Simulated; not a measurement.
# ZrC/BP/ZrC, plane by plane

A film of BP between ZrC on both sides, with empty space beyond the electrodes. The atoms were relaxed with PBE.

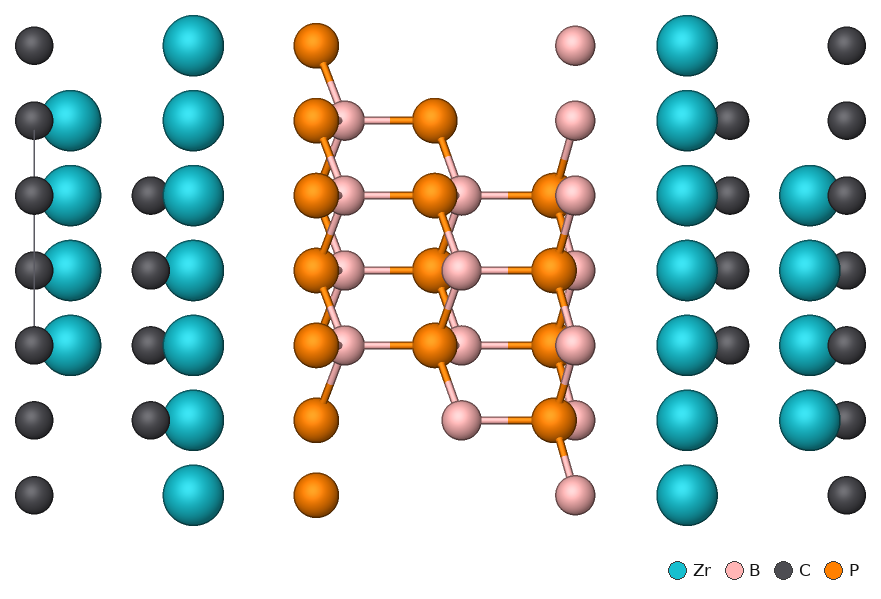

BP has the zinc-blende structure here. Left to right the picture shows four planes of ZrC, six planes that each hold B or P, and four planes of ZrC. From its first to its last plane the BP film measures 5.75 Å. Next to it the electrodes' nearest planes stand 2.73 Å away on the left and 2.49 Å on the right. To share one net in the plane, the materials are stretched (+) or compressed (−) along the interface: BP by +3.5 %.

| plane | atoms | distance to the next (Å) |
| --- | --- | --- |
| 1 | 1 C | 0.81 |
| 2 | 1 Zr | 1.78 |
| 3 | 1 C | 0.95 |
| 4 | 1 Zr | 2.73 |
| 5 | 1 P | 0.63 |
| 6 | 1 B | 2.00 |
| 7 | 1 P | 0.59 |
| 8 | 1 B | 2.06 |
| 9 | 1 P | 0.47 |
| 10 | 1 B | 2.49 |
| 11 | 1 Zr | 0.96 |
| 12 | 1 C | 1.77 |
| 13 | 1 Zr | 0.82 |
| 14 | 1 C |  |

The run (relaxation of atoms, PBE, Zr4B3P3C4, 14 atoms, k-mesh 8×8×1, cutoff 420 eV) took 25 s on 4 threads of Arm Neoverse V2, shared host.
